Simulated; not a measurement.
# TaZnAu in the AlB2 type: electron–phonon coupling and resistivity

Wanted: the electron–phonon coupling λ, α²F(ω) and the phonon-limited resistivity of TaZnAu in the AlB2 type, on meshes from cheap to dear.

Calculated with an electronic-structure code; DFT PBE, scalar-relativistic, plane waves, PAW; PAW set soft_1.

The structure was built from a prototype and need not be the compound's stable phase.

## Step 1: Set-up

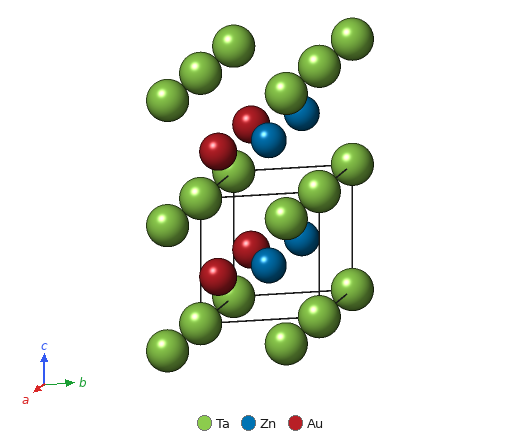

The starting structure, seen slightly off an axis (tantalum green, zinc blue, gold red). 2×1×2 cells are drawn. Some periodic images of atoms are drawn too.

## Step 2: Rough relaxation

The start is far from rest, so a relaxation with loose thresholds does the first part.

File input.yaml:

```yaml
crystal:
  lattice:
    - [3.80864, 0.0, 0.0]
    - [-1.90432, 3.29838, 0.0]
    - [0.0, 0.0, 3.99907]
  atoms:
    - { symbol: Ta, position: [0.0, 0.0, 0.0] }
    - { symbol: Zn, position: [0.33333333, 0.66666667, 0.5] }
    - { symbol: Au, position: [0.66666667, 0.33333333, 0.5] }
kpoints:
  mp_grid: { grid: [6, 6, 6] }
hamiltonian:
  xc: pbe
  pseudopotentials: { kind: paw, paw: { folder: soft_1 } }
scf:
  occupations: { method: gaussian, width: 0.1 }
output:
  forces: true
  stress: true
  eigenvalues: true
relax:
  adjacent_minimum: "off"
  f_tol: 0.05
  max_steps: 80
  cell: { stress_tol: 0.5 }
```

Launch:

```
dft run input.yaml --threads 4 --pin off --max-ram 12288MiB --backend cpu --events-out ev --progress --plain --runs-dir out
```

Numbers of over 12 decimals in the logs are rounded to 6 here.

The program printed:

```text
The last accepted step is kept in <dir> (removed where the run ends without a failure and the disk answers)
Engine: dft, x86_64-unknown-linux-gnu
Pseudopotentials: kind: paw
Pseudopotential: Ta, paw, valence charge 13, recommended cutoff 420 eV (normal), soft_1/Ta.paw
Pseudopotential: Zn, paw, valence charge 12, recommended cutoff 420 eV (normal), soft_1/Zn.paw
Pseudopotential: Au, paw, valence charge 19, recommended cutoff 420 eV (normal), soft_1/Au.paw
Functional definition: PBE
  parameter kappa = 0.804
  parameter beta = 0.066725
  exchange = pbe_x(kappa = kappa, mu = beta*pi^2/3)
  correlation = pbe_c(beta = beta)
Crystal: 3 atoms, lattice volume = 50.238 Å³
Basis set: ecut = 420 eV, 985 PW (Γ), exchange–correlation on 54×54×54 points (8 copies of the dense FFT grid, shifted against one another)
Bands: 27, of which v1, the nominal top of the filled ones, is band 22 counted from 1 (21 counted from 0)
Symmetry: 12 space group operations
Space group: P-6m2 (ITA 187), of the structure as read, at distance tolerance 3.7e-5 Å
k-points: 28 of 216 (time reversal used)
Non-local potential: Ta, projectors of the file, l = 0: 3, l = 1: 2, l = 2: 2, l = 3: 1
Non-local potential: Zn, projectors of the file, l = 0: 2, l = 1: 2, l = 2: 3, l = 3: 1
Non-local potential: Au, projectors of the file, l = 0: 3, l = 1: 2, l = 2: 2, l = 3: 1
PAW form: soft (Blöchl's): semilocal exchange-correlation on the pseudo side does not see the compensation charge
PAW one-centre angular grid: Ta, 590 points (default); XC on 64 Gauss nodes
PAW one-centre angular grid: Zn, 590 points (default); XC on 64 Gauss nodes
PAW one-centre angular grid: Au, 590 points (default); XC on 64 Gauss nodes
Initial density: superposition of atomic densities (chi_scale 0.1, normalization cell, long waves kept (reshape's long-wave potential 0.00 eV rms))
Initial wavefunctions: pseudopotential atomic-orbital guess
Functional: x = pbe(κ = 0.804, μ = 0.219515), c = pbe(β = 0.066725)
SCF iter   1: F=—  HF=-26408.982010 eV  |F-HF|=—  |Δ(HF+E_count)|=         —  Δρ=2.65e-1  dr2=6.71e1  ethr=3.10e-3  ⟨swp⟩=5.0  Hψ=3148  notcnv=0
preconditioner: auto → Kerker (q_TF=auto, 2.669 Å⁻¹)  [metal: Δε(μ)=0.024 eV  Ē_g=7.570 eV  σ=0.100 eV  W_gap=0.13  n_scr=20 (ndim 8)  ℏωp=27.7 eV  f_vac=0.000  D(μ)=5.28/eV (n_scr^D=70)]
SCF iter   2: F=—  HF=-26403.729145 eV  |F-HF|=—  |Δ(HF+E_count)|=    5.25e0  Δρ=1.38e-1  dr2=1.96e1  ethr=3.10e-3  ⟨swp⟩=2.8  Hψ=1711  notcnv=0  defer=6
SCF iter   3: F=—  HF=-26401.232282 eV  |F-HF|=—  |Δ(HF+E_count)|=    2.50e0  Δρ=4.66e-2  dr2=2.69e0  ethr=3.10e-3  ⟨swp⟩=2.8  Hψ=1498  notcnv=0  defer=8
SCF iter   4: F=—  HF=-26400.828334 eV  |F-HF|=—  |Δ(HF+E_count)|=   4.04e-1  Δρ=2.66e-2  dr2=7.21e-1  ethr=3.10e-3  ⟨swp⟩=2.4  Hψ=1410  notcnv=0  defer=13
SCF iter   5: F=—  HF=-26400.678159 eV  |F-HF|=—  |Δ(HF+E_count)|=   1.50e-1  Δρ=1.08e-2  dr2=2.52e-2  ethr=1.64e-3  ⟨swp⟩=2.2  Hψ=1407  notcnv=0  defer=13
SCF iter   6: F=—  HF=-26400.670101 eV  |F-HF|=—  |Δ(HF+E_count)|=   8.06e-3  Δρ=3.02e-3  dr2=9.73e-3  ethr=5.72e-5  ⟨swp⟩=2.0  Hψ=1393  notcnv=0  defer=13
SCF iter   7: F=—  HF=-26400.668338 eV  |F-HF|=—  |Δ(HF+E_count)|=   1.76e-3  Δρ=6.88e-4  dr2=2.03e-4  ethr=2.21e-5  ⟨swp⟩=2.1  Hψ=990  notcnv=0  defer=13
SCF iter   8: F=—  HF=-26400.668317 eV  |F-HF|=—  |Δ(HF+E_count)|=   2.11e-5  Δρ=1.83e-4  dr2=1.58e-5  ethr=4.62e-7  ⟨swp⟩=2.0  Hψ=1141  notcnv=0  defer=13
SCF iter   9: F=—  HF=-26400.668331 eV  |F-HF|=—  |Δ(HF+E_count)|=   1.44e-5  Δρ=4.37e-5  dr2=1.27e-6  ethr=3.59e-8  ⟨swp⟩=2.0  Hψ=1125  notcnv=0  defer=13
SCF iter  10: F=—  HF=-26400.668331 eV  |F-HF|=—  |Δ(HF+E_count)|=   2.31e-7  Δρ=1.59e-5  dr2=1.84e-7  ethr=2.88e-9  ⟨swp⟩=2.2  Hψ=937  notcnv=0  defer=13
SCF iter  11: F=-26400.668331 eV  HF=-26400.668331 eV  |F-HF|=2.50e-9  |Δ(HF+E_count)|=   3.11e-8  Δρ=3.19e-6  dr2=5.90e-9  ethr=2.27e-10  ⟨swp⟩=6.9  Hψ=3095  notcnv=0
SCF 1 converged in 11 iterations: F = -26400.668331 eV  dr2 = 5.90e-9
  greatest PAW one-centre occupation: 1.000 electrons in one spin orbital (limit 2), on the Au atom at site 2 (counted from 0), in its partial waves of l = 0
relax step   1: F+E_penalty+E_count = -26400.66833094 eV  Δ(F+E_penalty+E_count) = +0.000e0 eV  max|allowed force component| = 3.392e-17 eV/Å  Δτ_max = 0.0000 Å  P = +24.676 GPa  Ω = 50.238 Å³  (11 SCF iters, dr2 threshold 1.00e-7 eV, accepted)
Crystal: 3 atoms, lattice volume = 54.052 Å³
Basis set: ecut = 420 eV, 1057 PW (Γ), exchange–correlation on 54×54×54 points (8 copies of the dense FFT grid, shifted against one another)
Initial density: handed on by an earlier stage of this run
Initial wavefunctions: those handed on with the density
iter 1 solved again at ethr=4.06e-4 eV; its pass at ethr=3.10e-3 eV (dr2=1.79e-1 eV) is discarded
SCF iter   1: F=—  HF=-26401.619814 eV  |F-HF|=—  |Δ(HF+E_count)|=         —  Δρ=1.23e-2  dr2=1.81e-1  ethr=4.06e-4  ⟨swp⟩=1.0  Hψ=4272  notcnv=0
preconditioner: auto → Kerker (q_TF=auto, 2.636 Å⁻¹)  [metal: Δε(μ)=0.033 eV  Ē_g=7.925 eV  σ=0.100 eV  W_gap=0.18  n_scr=20 (ndim 8)  ℏωp=26.7 eV  f_vac=0.000  D(μ)=4.60/eV (n_scr^D=58)]
SCF iter   2: F=—  HF=-26401.587005 eV  |F-HF|=—  |Δ(HF+E_count)|=   3.28e-2  Δρ=5.13e-3  dr2=2.52e-2  ethr=4.06e-4  ⟨swp⟩=2.0  Hψ=952  notcnv=0
SCF iter   3: F=—  HF=-26401.582629 eV  |F-HF|=—  |Δ(HF+E_count)|=   4.38e-3  Δρ=2.38e-3  dr2=3.90e-3  ethr=5.73e-5  ⟨swp⟩=1.9  Hψ=935  notcnv=0
SCF iter   4: F=—  HF=-26401.582094 eV  |F-HF|=—  |Δ(HF+E_count)|=   5.35e-4  Δρ=2.02e-3  dr2=1.29e-3  ethr=8.86e-6  ⟨swp⟩=2.0  Hψ=1314  notcnv=0
SCF iter   5: F=—  HF=-26401.581533 eV  |F-HF|=—  |Δ(HF+E_count)|=   5.61e-4  Δρ=4.37e-4  dr2=1.45e-4  ethr=2.93e-6  ⟨swp⟩=2.0  Hψ=1140  notcnv=0
SCF iter   6: F=—  HF=-26401.581496 eV  |F-HF|=—  |Δ(HF+E_count)|=   3.74e-5  Δρ=1.77e-4  dr2=2.42e-5  ethr=3.29e-7  ⟨swp⟩=2.0  Hψ=1148  notcnv=0
SCF iter   7: F=—  HF=-26401.581490 eV  |F-HF|=—  |Δ(HF+E_count)|=   5.47e-6  Δρ=5.53e-5  dr2=1.42e-6  ethr=5.49e-8  ⟨swp⟩=2.0  Hψ=1123  notcnv=0
SCF iter   8: F=-26401.581490 eV  HF=-26401.581490 eV  |F-HF|=3.43e-8  |Δ(HF+E_count)|=   2.62e-7  Δρ=1.21e-5  dr2=7.95e-8  ethr=6.82e-10  ⟨swp⟩=7.0  Hψ=3287  notcnv=0
SCF 2 converged in 8 iterations: F = -26401.581490 eV  dr2 = 7.95e-8
relax step   2: F+E_penalty+E_count = -26401.58148997 eV  Δ(F+E_penalty+E_count) = -9.132e-1 eV  max|allowed force component| = 1.141e-16 eV/Å  Δτ_max = 0.0000 Å  P = +4.672 GPa  Ω = 54.052 Å³  energy of the carried Pulay correction = -1.844e-3 eV  (8 SCF iters, dr2 threshold 3.00e-7 eV, accepted)
Crystal: 3 atoms, lattice volume = 53.709 Å³
[...]
[... from here on, the SCF cycles and remarks between the steps are left out ...]
relax step   4: F+E_penalty+E_count = -26402.53111949 eV  Δ(F+E_penalty+E_count) = -4.456e-1 eV  max|allowed force component| = 6.476e-17 eV/Å  Δτ_max = 0.0000 Å  P = +0.353 GPa  Ω = 52.616 Å³  energy of the carried Pulay correction = -1.187e-3 eV  (8 SCF iters, dr2 threshold 3.00e-7 eV, accepted)
relax step   5: F+E_penalty+E_count = -26402.91859124 eV  Δ(F+E_penalty+E_count) = -3.875e-1 eV  max|allowed force component| = 2.467e-17 eV/Å  Δτ_max = 0.0000 Å  P = +0.683 GPa  Ω = 51.312 Å³  energy of the carried Pulay correction = -5.662e-4 eV  (8 SCF iters, dr2 threshold 3.00e-7 eV, accepted)
relax step   6: F+E_penalty+E_count = -26403.26659243 eV  Δ(F+E_penalty+E_count) = -3.480e-1 eV  max|allowed force component| = 1.866e-16 eV/Å  Δτ_max = 0.0000 Å  P = +1.561 GPa  Ω = 49.946 Å³  energy of the carried Pulay correction = +1.020e-4 eV  (9 SCF iters, dr2 threshold 3.00e-7 eV, accepted)
relax step   7: F+E_penalty+E_count = -26403.47958406 eV  Δ(F+E_penalty+E_count) = -2.130e-1 eV  max|allowed force component| = 1.156e-16 eV/Å  Δτ_max = 0.0000 Å  P = +3.379 GPa  Ω = 48.655 Å³  energy of the carried Pulay correction = +7.503e-4 eV  (7 SCF iters, dr2 threshold 3.00e-7 eV, accepted)
relax step   8: F+E_penalty+E_count = -26403.50510464 eV  Δ(F+E_penalty+E_count) = -2.552e-2 eV  max|allowed force component| = 5.628e-17 eV/Å  Δτ_max = 0.0000 Å  P = -0.757 GPa  Ω = 49.579 Å³  energy of the carried Pulay correction = +2.751e-4 eV  (6 SCF iters, dr2 threshold 3.00e-7 eV, accepted)
relax step   9: F+E_penalty+E_count = -26403.50553142 eV  Δ(F+E_penalty+E_count) = -4.268e-4 eV  max|allowed force component| = 2.328e-16 eV/Å  Δτ_max = 0.0000 Å  P = +0.372 GPa  Ω = 49.262 Å³  energy of the carried Pulay correction = +4.358e-4 eV  (6 SCF iters, dr2 threshold 3.00e-7 eV, accepted)
relax step  10: F+E_penalty+E_count = -26403.50570463 eV  Δ(F+E_penalty+E_count) = -1.732e-4 eV  max|allowed force component| = 2.020e-16 eV/Å  Δτ_max = 0.0000 Å  P = -0.007 GPa  Ω = 49.375 Å³  energy of the carried Pulay correction = +3.785e-4 eV  (6 SCF iters, dr2 threshold 3.00e-7 eV, accepted)
relax step  11: F+E_penalty+E_count = -26403.53505995 eV  Δ(F+E_penalty+E_count) = -2.936e-2 eV  max|allowed force component| = 2.020e-16 eV/Å  Δτ_max = 0.0000 Å  P = +1.058 GPa  Ω = 49.375 Å³  stress off target by 1.59e0 GPa  SCF on the basis re-selected at this cell (its energy is not comparable with the rows above)  (6 SCF iters)
relax step  12: F+E_penalty+E_count = -26403.53710735 eV  Δ(F+E_penalty+E_count) = -2.047e-3 eV  max|allowed force component| = 1.079e-16 eV/Å  Δτ_max = 0.0000 Å  P = +0.151 GPa  Ω = 49.630 Å³  energy of the carried Pulay correction = -1.323e-4 eV  (6 SCF iters, dr2 threshold 3.00e-7 eV, accepted)
iter 1 solved again at ethr=3.23e-7 eV; its pass at ethr=3.10e-3 eV (dr2=1.42e-4 eV) is discarded
SCF iter   1: F=—  HF=-26403.537235 eV  |F-HF|=—  |Δ(HF+E_count)|=         —  Δρ=7.60e-5  dr2=1.00e-7  ethr=3.23e-7  ⟨swp⟩=2.9  Hψ=5005  notcnv=0
eigensolver tolerance schedule: the retry pair's looser diagonalisation over-reported the residual by 1415.30 of it (diagonalisation noise at 0.17 of the residual, at the tolerance the schedule requests for it); recorded, not acted on — ethr = c·dr2/N_el stays at c = 1.0e-1
preconditioner: auto → none  [metal: Δε(μ)=0.051 eV  Ē_g=8.322 eV  σ=0.100 eV  W_gap=0.28  n_scr=8 (ndim 8)  ℏωp=27.9 eV  f_vac=0.000  D(μ)=1.75/eV (n_scr^D=8)]
SCF iter   2: F=—  HF=-26403.537247 eV  |F-HF|=—  |Δ(HF+E_count)|=   1.22e-5  Δρ=3.98e-5  dr2=5.81e-8  ethr=2.28e-10  ⟨swp⟩=2.3  Hψ=1329  notcnv=0
SCF iter   3: F=—  HF=-26403.537249 eV  |F-HF|=—  |Δ(HF+E_count)|=   1.84e-6  Δρ=1.15e-5  dr2=3.41e-8  ethr=1.32e-10  ⟨swp⟩=2.1  Hψ=1126  notcnv=0
iter 4 did not close the SCF: its close was put off for the readings that it lacked (scf_convergence_deferred on its scf_iter line)
SCF iter   4: F=-26403.537249 eV  HF=-26403.537249 eV  |F-HF|=1.28e-9  |Δ(HF+E_count)|=   6.73e-9  Δρ=1.10e-6  dr2=1.10e-10  ethr=7.76e-11  ⟨swp⟩=2.0  Hψ=1039  notcnv=0
iter 5 did not close the SCF: its close was put off for the readings that it lacked (scf_convergence_deferred on its scf_iter line)
SCF iter   5: F=-26403.537249 eV  HF=-26403.537249 eV  |F-HF|=1.82e-11  |Δ(HF+E_count)|=   1.30e-9  Δρ=1.84e-7  dr2=2.60e-11  ethr=1.00e-12  ⟨swp⟩=2.1  Hψ=934  notcnv=0
SCF iter   6: F=-26403.537249 eV  HF=-26403.537249 eV  |F-HF|=3.64e-12  |Δ(HF+E_count)|=  7.28e-12  Δρ=4.93e-8  dr2=1.13e-12  ethr=1.00e-12  ⟨swp⟩=1.9  Hψ=1764  notcnv=0
SCF 13 converged in 6 iterations: F = -26403.537249 eV  dr2 = 1.13e-12
relax step  13: F+E_penalty+E_count = -26403.53724866 eV  Δ(F+E_penalty+E_count) = -1.413e-4 eV  max|allowed force component| = 8.018e-17 eV/Å  Δτ_max = 0.0000 Å  P = +0.150 GPa  Ω = 49.630 Å³  stress off target by 2.37e-1 GPa  SCF on the basis re-selected at this cell (its energy is not comparable with the rows above)  (6 SCF iters)
basis re-selected at this cell: Δ(F+E_penalty+E_count) = -1.413e-4 eV, ΔP = -0.001 GPa vs the last step (what re-selecting the basis moved, of the pressure what is left beyond the Pulay correction that the steps carried, after the strain that the cell walked since its last selection, with what the two solves' SCF thresholds leave and, on support functions, any second-order correction that the steps lacked; it is no m [...]
SCF converged after 6 iterations
Free energy (F): -26403.537249 eV
Harris-Foulkes:  -26403.537249 eV  (|F-HF|=3.64e-12)
Internal energy: -26403.528511 eV  (E = F + TS)
E sigma→0 (E₀):  -26403.532880 eV
Entropy (-TS):   -0.008738 eV (-2.913 meV/atom)
Fermi energy:    17.632502 eV
--- Per-component energies (eV) ---
  E_band       = -281.820083
  E_kinetic    = 1115.893766
  E_local      = -4186.135567  (includes V_loc(G=0)·N_el)
  E_nonlocal   = 899.237397
  E_hartree    = 1674.274941
  E_xc         = -616.076027
  E_vxc        = -547.782176  (∫ρ·V_xc dr)
  E_paw        = -19928.966248  (= ΣΔE_a)
  E_vpaw       = -911.584855  (= ΣTr[D̂ρ^β])
  E_aug_tail   = 0.001492  (compensation charges beyond the density's cutoff)
  E_ewald      = -5361.758264
  E_smearing   = -0.008738  (= −TS)
  E_closure    = 0.000000  (closes the sum)
  Σ components = -26403.537249   (vs F -26403.537249, Δ=0.00e0)
--- Forces (eV/Å), atoms counted from 1 ---
  atom   1  Ta    -0.00000000    -0.00000000     0.00000000
  atom   2  Zn     0.00000000    -0.00000000     0.00000000
  atom   3  Au     0.00000000     0.00000000     0.00000000
  max |Σ_I F_I| component: 9.25e-17 eV/Å
--- Stress (GPa, compression-positive) ---
        0.237360      -0.000000       0.000000
        0.000000       0.237360       0.000000
        0.000000       0.000000      -0.024558
  P = ⅓ Tr σ = 0.1501 GPa (1.501 kbar)
--- Band table (eV; the first three rows and the last of 28) ---
  k-point 0: bands = [... 18 lower, 13.4731, 15.5549, 15.5549, 15.7031, 20.1168, 20.6640, 20.6640, 22.4844, ... 1 higher]
  k-point 1: bands = [... 18 lower, 12.8811, 16.4114, 16.4114, 16.6467, 19.3879, 19.3879, 20.3761, 22.7197, ... 1 higher]
  k-point 2: bands = [... 18 lower, 13.0184, 17.3849, 17.7626, 17.7626, 18.4463, 18.4463, 21.3414, 21.5077, ... 1 higher]
  k-point 27: bands = [... 18 lower, 13.7989, 16.0741, 16.2351, 16.5900, 17.7765, 19.8375, 20.6286, 21.5505, ... 1 higher]
--- Relaxed structure (11 steps of the walk, 11 accepted, 2 SCFs on fresh bases) ---
  F+E_penalty+E_count = -26403.53724866 eV   max|allowed force component| = 8.018e-17 eV/Å   (the final SCF, on the basis selected at the relaxed cell)
  cell:  # Å, volume = 49.6295 Å³
    - [4.452161, 0, 0.0]
    - [-2.226081, 3.855685, 0.0]
    - [0.0, 0.0, 2.891130]
  atoms:
    - { symbol: Ta, position: [0, 0, 0.0] }
    - { symbol: Zn, position: [0.333333, 0.666667, 0.500000] }
    - { symbol: Au, position: [0.666667, 0.333333, 0.500000] }
```

It took 22 s on 4 threads of Intel Xeon Platinum 8488C (Sapphire Rapids), shared host; peak memory 0.51 GiB.

The steps of the relaxation:

| step | energy less that of the first step (eV) | largest force component (eV/Å) | pressure (GPa) | volume (Å³) |
| --- | --- | --- | --- | --- |
| 1 | 0.0000 | 0.0000 | 24.68 | 50.24 |
| 2 | -0.9132 | 0.0000 | 4.67 | 54.05 |
| 3 | -1.4172 | 0.0000 | 1.16 | 53.71 |
| 4 | -1.8628 | 0.0000 | 0.35 | 52.62 |
| 5 | -2.2503 | 0.0000 | 0.68 | 51.31 |
| 6 | -2.5983 | 0.0000 | 1.56 | 49.95 |
| 7 | -2.8113 | 0.0000 | 3.38 | 48.66 |
| 8 | -2.8368 | 0.0000 | -0.76 | 49.58 |
| 9 | -2.8372 | 0.0000 | 0.37 | 49.26 |
| 10 | -2.8374 | 0.0000 | -0.01 | 49.38 |
| 11* | -2.8667 | 0.0000 | 1.06 | 49.38 |
| 12 | -2.8688 | 0.0000 | 0.15 | 49.63 |
| 13* | -2.8689 | 0.0000 | 0.15 | 49.63 |

Relaxation steps marked * repeat the geometry before them on a plane-wave basis chosen anew for their cell, so energy and pressure can jump there.

Forces are held to the 12 operations that the run works with; a distortion that breaks them can't arise in this run.

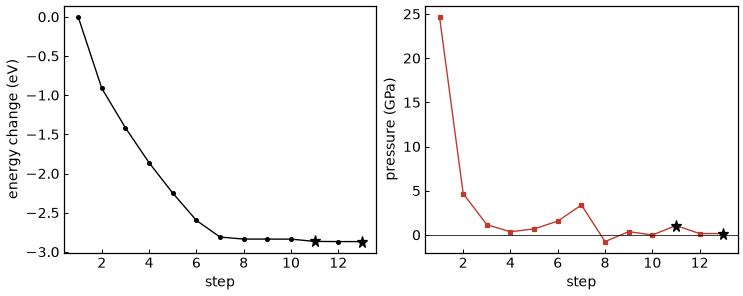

Energy and pressure along the relaxation. Stars mark steps on a basis chosen anew.

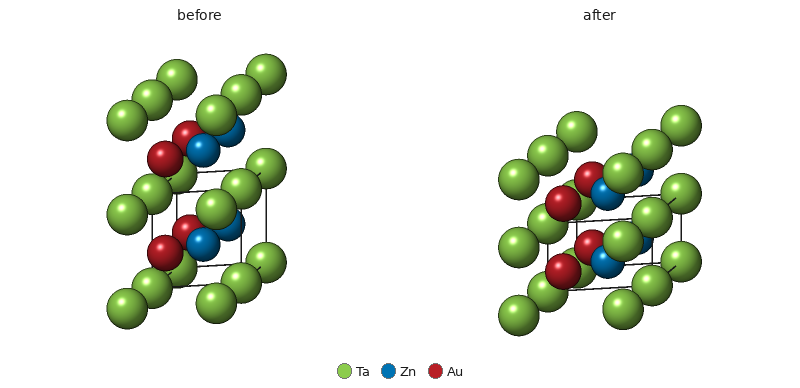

Before and after, at one scale.

```
     cell as run  before  after   change
           a (Å)   3.809  4.452  +16.9 %
           b (Å)   3.809  4.452  +16.9 %
           c (Å)   3.999  2.891  -27.7 %
volume (Å³/atom)   16.75  16.54   -1.2 %
```

Final coordinates:

```xyz
3
Lattice="4.4522 0.0000 0.0000 -2.2261 3.8557 0.0000 0.0000 0.0000 2.8911" Properties=species:S:1:pos:R:3 pbc="T T T"
Ta    0.0000    0.0000    0.0000
Zn    0.0000    2.5705    1.4456
Au    2.2261    1.2852    1.4456
```

This step gave:

```yaml
pressure: 0.1501 GPa
volume_per_atom: 16.54 Å³/atom
metallic_on_mesh: yes
gap_on_the_k_mesh: 0 eV
```

The largest force is now zero by symmetry and the largest stress component 0.24 GPa.

## Step 3: Relaxation

The structure is brought to rest under this functional.

input.yaml, the sections that differ from step 2:

```yaml
crystal:
  lattice:
    - [4.4521614979, 0.0, 0.0]
    - [-2.2260807489, 3.8556849589, 0.0]
    - [0.0, 0.0, 2.8911302662]
  atoms:
    - { symbol: Ta, position: [0.0, 0.0, 0.0] }
    - { symbol: Zn, position: [0.3333333333, 0.6666666667, 0.5] }
    - { symbol: Au, position: [0.6666666667, 0.3333333333, 0.5] }
kpoints:
  mp_grid: { grid: [9, 9, 10] }
relax:
  adjacent_minimum: "off"
  f_tol: 0.005
  max_steps: 80
  cell: { stress_tol: 0.05 }
# hamiltonian, scf, output: as in step 2
```

The program printed:

```text
[the first part of the log is left out]
  E_vxc        = -547.643653  (∫ρ·V_xc dr)
  E_paw        = -19929.026166  (= ΣΔE_a)
  E_vpaw       = -911.677455  (= ΣTr[D̂ρ^β])
  E_aug_tail   = 0.001490  (compensation charges beyond the density's cutoff)
  E_ewald      = -5358.073634
  E_smearing   = -0.009873  (= −TS)
  E_closure    = -0.000000  (closes the sum)
  Σ components = -26403.498883   (vs F -26403.498883, Δ=0.00e0)
[...]
--- Stress (GPa, compression-positive) ---
       -0.003811       0.000000       0.000000
        0.000000      -0.003811       0.000000
        0.000000       0.000000       0.002840
  P = ⅓ Tr σ = -0.0016 GPa (-0.016 kbar)
--- Band table (eV; the first three rows and the last of 72) ---
[...]
--- Relaxed structure (4 steps of the walk, 4 accepted, 1 SCFs on fresh bases) ---
[...]
cell:  # Å, volume = 49.7392 Å³
    - [4.459181, -2.8912982643511422e-11, 0.0]
    - [-2.229591, 3.861764, 0.0]
    - [0.0, 0.0, 2.888406]
  atoms:
    - { symbol: Ta, position: [0, 0, 0.0] }
    - { symbol: Zn, position: [0.333333, 0.666667, 0.500000] }
    - { symbol: Au, position: [0.666667, 0.333333, 0.500000] }
```

It took 16 s on 4 threads; peak memory 0.58 GiB.

The steps of the relaxation:

```
step  energy less that of the first step (eV)  largest force component (eV/Å)  pressure (GPa)  volume (Å³)
   1                                   0.0000                          0.0000            0.38        49.63
   2                                   0.0000                          0.0000           -0.40        49.86
   3                                  -0.0002                          0.0000            0.03        49.73
   4                                  -0.0002                          0.0000            0.00        49.74
   5                                  -0.0003                          0.0000            0.00        49.74
```

The log counts 1 steps on a newly chosen plane-wave basis, not all of them marked here; energy and pressure can jump at such steps.

| conventional cell, symmetrised | before | after | change |
| --- | --- | --- | --- |
| a (Å) | 4.452 | 4.459 | +0.2 % |
| b (Å) | 4.452 | 4.459 | +0.2 % |
| c (Å) | 2.891 | 2.888 | -0.1 % |
| volume (Å³/atom) | 16.54 | 16.58 | +0.2 % |

Final coordinates:

```xyz
3
Lattice="4.4592 0.0000 0.0000 -2.2296 3.8618 0.0000 0.0000 0.0000 2.8884" Properties=species:S:1:pos:R:3 pbc="T T T"
Ta    0.0000    0.0000    0.0000
Zn    0.0000    2.5745    1.4442
Au    2.2296    1.2873    1.4442
```

This step gave:

```
pressure        : -0.001594 GPa
volume per atom : 16.58 Å³/atom
```

The largest force is now zero by symmetry and the largest stress component 0.0038 GPa.

(Part 1 of 3 ends here.)

[Logs are printed without paths, hosts, clocks, repeated set-up lines and the standing remarks that a program may print on its own settings, such as how far it seeks lower states.]

[Hosts, paths, dates, database ids (printed as entryN), source tags and the programs' standing remarks are cut or masked in the printed files.]
